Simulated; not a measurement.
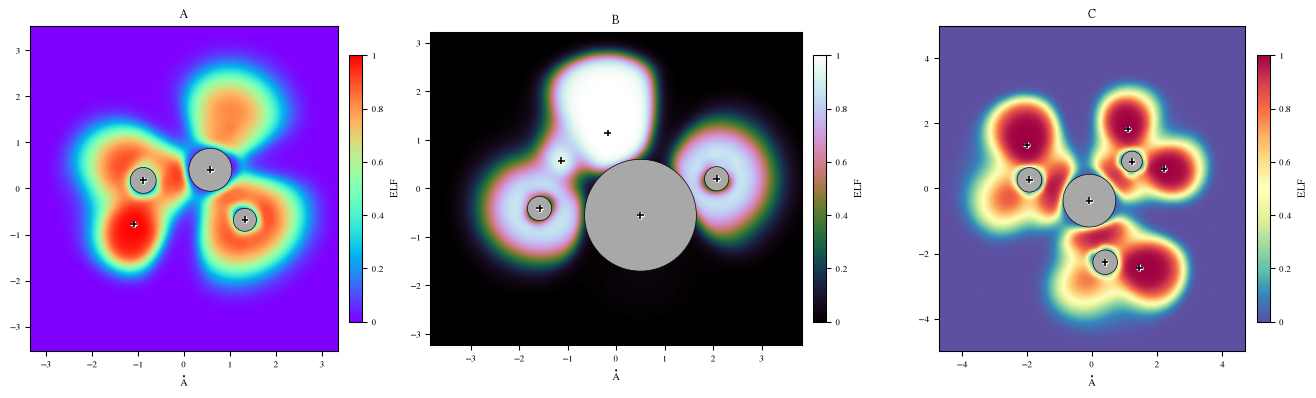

The ELF of 3 systems, each on a plane through atoms (crosses mark nuclei in the plane; grey discs cover the cores).

All numbers below come from RKS PBE0-D4/def2-TZVPP.

System 1: BBrF$_{2}$H$_{2}$O, the plane of atoms O2, B1 and F3. A transition-state structure; geometry: PBE0-D4/def2-TZVP.

```xyz
7

B    -0.4953    0.4288   -0.2045
O     0.9676    0.3067   -0.0471
F    -0.9754    0.0600   -1.3780
F    -1.0560    1.3887    0.4916
H     0.7495   -0.6159    0.7026
Br   -0.5703   -1.5330    1.2873
H     1.3799   -0.0354   -0.8520
```

System 2: C$_{2}$H$_{8}$AlN···H$_{2}$, the plane of atoms Al1, N4 and H14. The reactant side of a reaction path; geometry: PBE0-D4/def2-TZVP.

```yaml
atoms:
  - { symbol: Al, position_ang: [0.0451, 0.3858, -0.0204] }
  - { symbol: C, position_ang: [1.6667, -0.0862, 0.9622] }
  - { symbol: C, position_ang: [-0.2209, -0.0157, -1.9141] }
  - { symbol: N, position_ang: [-1.2164, 1.3037, 0.8295] }
  - { symbol: H, position_ang: [-0.8994, -2.2381, 0.5438] }
  - { symbol: H, position_ang: [-1.3666, -1.7395, 0.8515] }
  - { symbol: H, position_ang: [2.5093, 0.5433, 0.6559] }
  - { symbol: H, position_ang: [1.5510, 0.0307, 2.0433] }
  - { symbol: H, position_ang: [1.9664, -1.1214, 0.7703] }
  - { symbol: H, position_ang: [0.0455, -1.0515, -2.1471] }
  - { symbol: H, position_ang: [-1.2544, 0.1410, -2.2350] }
  - { symbol: H, position_ang: [0.4139, 0.6175, -2.5434] }
  - { symbol: H, position_ang: [-2.0722, 1.6319, 0.4123] }
  - { symbol: H, position_ang: [-1.1680, 1.5985, 1.7912] }
```

System 3: F$_{4}$H$_{2}$Ti, the plane of atoms Ti1, F2 and H6. A transition-state structure; geometry: PBE0-D4/def2-TZVP.

```xyz
7

Ti   -0.4345    0.0328    0.2139
F     1.0253    0.8058   -1.0589
F    -1.6156    0.0310   -1.0571
F    -0.3929    1.4538    1.2086
F    -1.0005   -1.2063    1.2977
H     1.3463   -0.1384   -0.6398
H     1.0717   -0.9786    0.0356
```

Question: Match each panel to its system.

Answer: Panel A is system 1, BBrF$_{2}$H$_{2}$O: the plane holds B, O, F and H. B–F (1.32 Å): the ELF peaks at about 0.85 between the atoms, as expected for a shared but strongly polarised pair. Panel B is system 3, F$_{4}$H$_{2}$Ti: the plane holds Ti, F and H. Ti–F (1.74 Å): the ELF peaks at about 0.80 in the valence shell of F, 0.5 Å from its nucleus, and drops to about 0.25 between the two atoms. Panel C is system 2, C$_{2}$H$_{8}$AlN···H$_{2}$: the plane holds Al, C, N and H. Al–N (1.78 Å): the ELF peaks at about 0.90 in the valence shell of N, 0.7 Å from its nucleus, and is about 0.65 at the midpoint.

Timing: 3 timed runs behind this (PBE0-D4/def2-TZVPP; inputs of 7 to 14 atoms) took 1.6 to 6 s of wall time each, on 4 to 8 threads of various AMD EPYC, Arm Neoverse and Intel Xeon processors. Launch command of the longest: `dft run in.yaml --threads 4 --pin off --events-out ev --progress --plain --max-ram 9574MiB`. The hosts were shared, and the program was a development build.
